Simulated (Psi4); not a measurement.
# Property calculation, with input and output: AlO

System: AlO (oxoaluminum), multiplicity 2, SMILES [O]=[Al].
Method: B3LYP/def2-TZVP, UKS (Psi4 1.11).

The geometry comes from this level: GFN2-xTB.

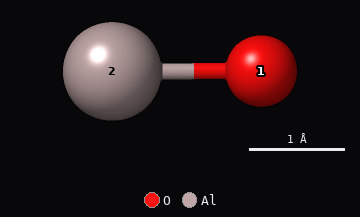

**Figure 1.** The structure (ball-and-stick view, seen on its broad side; atoms are numbered from 1 in the order of the input). Sticks mark near contacts. Bond lengths as drawn: Al–O 1.57 Å.

### The input (run.py)
```python
import psi4

psi4.set_memory(1600000000)
psi4.set_num_threads(1)
psi4.set_output_file('output.dat', False)

geom = psi4.geometry("""
0 2
O      0.000000     0.000000     0.000000
Al     0.000000     0.000000     1.570050
units angstrom
symmetry c1
""")

psi4.set_options({
    'basis': 'def2-TZVP',
    'reference': 'uks',
    'puream': True,
    'scf_type': 'pk',
    'dft_radial_points': 99,
    'dft_spherical_points': 590,
    'maxiter': 150,
})

e_tot, wfn = psi4.energy('b3lyp', return_wfn=True)
psi4.oeprop(wfn, 'DIPOLE', 'QUADRUPOLE', 'MULLIKEN_CHARGES', 'LOWDIN_CHARGES', title='B3LYP')
print(f'b3lyp energy: {e_tot:.10f} Eh')
```

Hardware: 1 thread of Intel Xeon @ 2.50GHz (Skylake/Cascade Lake), 16 GiB of memory available, shared host.

Launch command:
```bash
python run.py
```

### Log
```
Psi4 1.11 release

   => Loading Basis Set <=

    Name: DEF2-TZVP
    Role: ORBITAL
    Keyword: BASIS

         ---------------------------------------------------------
                                   SCF
                              UKS Reference
                        1 Threads,   1525 MiB Core
         ---------------------------------------------------------

  ==> Geometry <==

    Molecular point group: c1
    Full point group: C_inf_v

    Geometry (in Angstrom), charge = 0, multiplicity = 2:

       Center              X                  Y                   Z               Mass
    ------------   -----------------  -----------------  -----------------  -----------------
         O            0.000000000000     0.000000000000    -0.985711045572    15.994914619570
         AL           0.000000000000     0.000000000000     0.584338954428    26.981538530000

  Running in c1 symmetry.

  Rotational constants: A = ************  B =      0.68101  C =      0.68101 [cm^-1]
  Rotational constants: A = ************  B =  20416.07097  C =  20416.07097 [MHz]
  Nuclear repulsion =   35.052660685761602

  Charge       = 0
  Multiplicity = 2
  Electrons    = 21
  Nalpha       = 11
  Nbeta        = 10

  ==> Algorithm <==

  SCF Algorithm Type is PK.
  DIIS enabled.
  MOM disabled.
  Fractional occupation disabled.
  Guess Type is SAD.
  Energy threshold   = 1.00e-06
  Density threshold  = 1.00e-06
  Integral threshold = 1.00e-12

  ==> Primary Basis <==

  Basis Set: DEF2-TZVP
    Blend: DEF2-TZVP
    Number of shells: 24
    Number of basis functions: 68
    Number of Cartesian functions: 78
    Spherical Harmonics?: true
    Max angular momentum: 3

  ==> DFT Potential <==

   => LibXC <=

    Version 7.1.2

   => Composite Functional: B3LYP <=

    B3LYP Hyb-GGA Exchange-Correlation Functional

    Deriv               =              1
    GGA                 =           TRUE
    Meta                =          FALSE

    Exchange Hybrid     =           TRUE
    MP2 Hybrid          =          FALSE

   => Exchange Functionals <=

    0.0800   Slater exchange
    0.7200         Becke 88

   => Exact (HF) Exchange <=

    0.2000               HF

   => Correlation Functionals <=

    0.1900   Vosko, Wilk & Nusair (VWN5_RPA)
    0.8100   Lee, Yang & Parr

   => LibXC Density Thresholds  <==

    XC_HYB_GGA_XC_B3LYP:  1.00E-15

   => Molecular Quadrature <=

    Radial Scheme          =       TREUTLER
    Pruning Scheme         =           NONE
    Nuclear Scheme         =       TREUTLER

    Blocking Scheme        =         OCTREE
    BS radius alpha        =              1
    Pruning alpha          =              1
    Radial Points          =             99
    Spherical Points       =            590
    Total Points           =         111424
    Total Blocks           =            927
    Max Points             =            255
    Max Functions          =             67
    Weights Tolerance      =       1.00E-15

  ==> Integral Setup <==

  Using in-core PK algorithm.
   Calculation information:
      Number of atoms:                   2
      Number of AO shells:              24
      Number of primitives:             47
      Number of atomic orbitals:        78
      Number of basis functions:        68

      Integral cutoff                 1.00e-12
      Number of threads:                 1

  Performing in-core PK
  Using 5506062 doubles for integral storage.
  We computed 43921 shell quartets total.
  Whereas there are 45150 unique shell quartets.

  ==> DiskJK: Disk-Based J/K Matrices <==

    J tasked:                  Yes
    K tasked:                  Yes
    wK tasked:                  No
    Memory [MiB]:              952
    Schwarz Cutoff:          1E-12

  Cached 100.0% of DFT collocation blocks in 0.188 [GiB].

  Minimum eigenvalue in the overlap matrix is 5.5357186324E-03.
  Reciprocal condition number of the overlap matrix is 1.3272853424E-03.
    Using symmetric orthogonalization.

  ==> Pre-Iterations <==

  SCF Guess: Superposition of Atomic Densities via on-the-fly atomic UHF (no occupation information).

   -------------------------
    Irrep   Nso     Nmo
   -------------------------
     A         68      68
   -------------------------
    Total      68      68
   -------------------------

  ==> Iterations <==

                        Total Energy        Delta E     RMS |[F,P]|

   @UKS iter SAD:  -317.08475741227619   -3.17085e+02   0.00000e+00
   @UKS iter   1:  -317.18598204019020   -1.01225e-01   1.56408e-02 ADIIS/DIIS
   @UKS iter   2:  -310.05428899905229    7.13169e+00   3.51845e-02 ADIIS/DIIS
   @UKS iter   3:  -317.62379049923413   -7.56950e+00   3.15302e-03 ADIIS/DIIS
   @UKS iter   4:  -317.65214408900459   -2.83536e-02   3.03862e-03 ADIIS/DIIS
   @UKS iter   5:  -317.66394899542428   -1.18049e-02   1.92604e-03 ADIIS/DIIS
   @UKS iter   6:  -317.66872294514701   -4.77395e-03   1.31446e-03 ADIIS/DIIS
   @UKS iter   7:  -317.67248319825399   -3.76025e-03   7.02143e-05 DIIS
   @UKS iter   8:  -317.67249501687917   -1.18186e-05   2.82288e-05 DIIS
   @UKS iter   9:  -317.67249770333461   -2.68646e-06   6.78695e-06 DIIS
   @UKS iter  10:  -317.67249802905616   -3.25722e-07   2.11513e-06 DIIS
   @UKS iter  11:  -317.67249805238936   -2.33332e-08   2.74970e-07 DIIS
  Energy and wave function converged.

  ==> Post-Iterations <==

   Electrons on quadrature grid:
      Nalpha   =   10.9999999815 ; deviation = -1.849e-08
      Nbeta    =    9.9999999844 ; deviation = -1.561e-08
      Ntotal   =   20.9999999659 ; deviation = -3.411e-08

   @Spin Contamination Metric:   7.255673374E-03
   @S^2 Expected:                7.500000000E-01
   @S^2 Observed:                7.572556734E-01
   @S   Expected:                5.000000000E-01
   @S   Observed:                5.000000000E-01

    Orbital Energies [Eh]
    ---------------------

    Alpha Occupied:

       1A    -56.039570     2A    -19.091088     3A     -4.150337
       4A     -2.702608     5A     -2.702608     6A     -2.702140
       7A     -0.896840     8A     -0.378155     9A     -0.295427
      10A     -0.295427    11A     -0.274366

    Alpha Virtual:

      12A     -0.055933    13A     -0.055933    14A      0.017858
      15A      0.122501    16A      0.151790    17A      0.151790
      18A      0.182232    19A      0.186425    20A      0.186425
      21A      0.234287    22A      0.234287    23A      0.400491
      24A      0.504160    25A      0.573762    26A      0.573762
      27A      0.700152    28A      0.700152    29A      0.712859
      30A      0.712859    31A      0.716434    32A      0.716434
      33A      0.728368    34A      0.733783    35A      0.733783
      36A      0.841931    37A      0.885509    38A      0.885509
      39A      1.233042    40A      1.667510    41A      1.667510
      42A      1.796424    43A      1.821395    44A      1.821395
      45A      2.012074    46A      2.012074    47A      2.192021
      48A      2.726070    49A      2.726070    50A      2.934279
      51A      3.580082    52A      5.174504    53A      5.174504
      54A      5.178199    55A      5.178199    56A      5.183038
      57A      5.183038    58A      5.252868    59A      6.324378
      60A      6.324379    61A      6.561222    62A      6.561222
      63A      6.739851    64A      6.932604    65A      9.125177
      66A      9.125177    67A      9.518048    68A     43.336967

    Beta Occupied:

       1A    -56.037094     2A    -19.080151     3A     -4.147027
       4A     -2.700740     5A     -2.700740     6A     -2.694740
       7A     -0.865105     8A     -0.319109     9A     -0.285679
      10A     -0.285679

    Beta Virtual:

      11A     -0.170914    12A     -0.037060    13A     -0.037060
      14A      0.032472    15A      0.139118    16A      0.158971
      17A      0.158971    18A      0.197794    19A      0.198985
      20A      0.198985    21A      0.240146    22A      0.240146
      23A      0.411489    24A      0.520824    25A      0.579282
      26A      0.579282    27A      0.712346    28A      0.712346
      29A      0.725081    30A      0.725081    31A      0.727752
      32A      0.727752    33A      0.742639    34A      0.742639
      35A      0.745440    36A      0.862903    37A      0.906459
      38A      0.906459    39A      1.253767    40A      1.671737
      41A      1.671737    42A      1.818396    43A      1.826527
      44A      1.826527    45A      2.032326    46A      2.032326
      47A      2.220109    48A      2.734461    49A      2.734461
      50A      2.959663    51A      3.605317    52A      5.185926
      53A      5.185926    54A      5.197237    55A      5.197237
      56A      5.204601    57A      5.204601    58A      5.288627
      59A      6.332146    60A      6.332147    61A      6.600334
      62A      6.600334    63A      6.782391    64A      6.945368
      65A      9.127144    66A      9.127144    67A      9.526381
      68A     43.348271

    Final Occupation by Irrep:
              A
    DOCC [    10 ]
    SOCC [     1 ]
    NA   [    11 ]
    NB   [    10 ]

  @UKS Final Energy:  -317.67249805238936

   => Energetics <=

    Nuclear Repulsion Energy =             35.0526606857616017
    One-Electron Energy =                -511.0839985357577575
    Two-Electron Energy =                 180.3478141105388772
    DFT Exchange-Correlation Energy =     -21.9889743129321040
    Empirical Dispersion Energy =           0.0000000000000000
    VV10 Nonlocal Energy =                  0.0000000000000000
    Total Energy =                       -317.6724980523893578

  UHF NO Occupations:
  HONO-2 :    9  A 1.9998496
  HONO-1 :   10  A 1.9967648
  HONO-0 :   11  A 1.0000000
  LUNO+0 :   12  A 0.0032352
  LUNO+1 :   13  A 0.0001504
  LUNO+2 :   14  A 0.0001504
  LUNO+3 :   15  A 0.0000951

Computation Completed

Properties will be evaluated at   0.000000,   0.000000,   0.000000 [a0]

Properties computed using the SCF density matrix

 Multipole Moments:

 ------------------------------------------------------------------------------------
     Multipole            Electronic (a.u.)      Nuclear  (a.u.)        Total (a.u.)
 ------------------------------------------------------------------------------------

 L = 1.  Multiply by 2.5417464519 to convert [e a0] to [Debye]
 Dipole X            :         -0.0000000            0.0000000           -0.0000000
 Dipole Y            :          0.0000000            0.0000000            0.0000000
 Dipole Z            :          2.1507507           -0.5466637            1.6040870
 Magnitude           :                                                    1.6040870

 ------------------------------------------------------------------------------------

	total time  =          6 seconds =       0.10 minutes

Properties will be evaluated at   0.000000,   0.000000,   0.000000 [a0]

Properties computed using the B3LYP density matrix

 Multipole Moments:

 ------------------------------------------------------------------------------------
     Multipole            Electronic (a.u.)      Nuclear  (a.u.)        Total (a.u.)
 ------------------------------------------------------------------------------------

 L = 1.  Multiply by 2.5417464519 to convert [e a0] to [Debye]
 Dipole X            :         -0.0000000            0.0000000           -0.0000000
 Dipole Y            :          0.0000000            0.0000000            0.0000000
 Dipole Z            :          2.1507507           -0.5466637            1.6040870
 Magnitude           :                                                    1.6040870

 L = 2.  Multiply by 1.3450342976 to convert [e a0^2] to [Debye ang]
 Quadrupole XX       :        -11.7676915            0.0000000          -11.7676915
 Quadrupole XY       :          0.0000000            0.0000000            0.0000000
 Quadrupole XZ       :          0.0000000            0.0000000            0.0000000
 Quadrupole YY       :        -11.7676915            0.0000000          -11.7676915
 Quadrupole YZ       :         -0.0000000            0.0000000           -0.0000000
 Quadrupole ZZ       :        -57.6321570           43.6094377          -14.0227194
 Traceless XX        :         15.2881552          -14.5364792            0.7516759
 Traceless YY        :         15.2881552          -14.5364792            0.7516759
 Traceless ZZ        :        -30.5763103           29.0729584           -1.5033519

 ------------------------------------------------------------------------------------
  Mulliken Charges: (a.u.)
   Center  Symbol    Alpha    Beta     Spin     Total
       1     O     4.41198  4.02029  0.39169 -0.43227
       2    AL     6.58802  5.97971  0.60831  0.43227

   Total alpha = 11.00000, Total beta = 10.00000, Total charge = -0.00000

  Lowdin Charges: (a.u.)
   Center  Symbol    Alpha    Beta     Spin     Total
       1     O     4.27915  3.91482  0.36433 -0.19397
       2    AL     6.72085  6.08518  0.63567  0.19397

  Total alpha = 11.00000, Total beta = 10.00000, Total charge =  0.00000
```

### Key numbers

- outcome: converged
- total energy: −317.672498 hartree
- basis functions: 68
- ⟨S²⟩: 0.757
- dipole moment: 4.08 D
- wall time: 7.5 s
- peak memory: 0.45 GiB
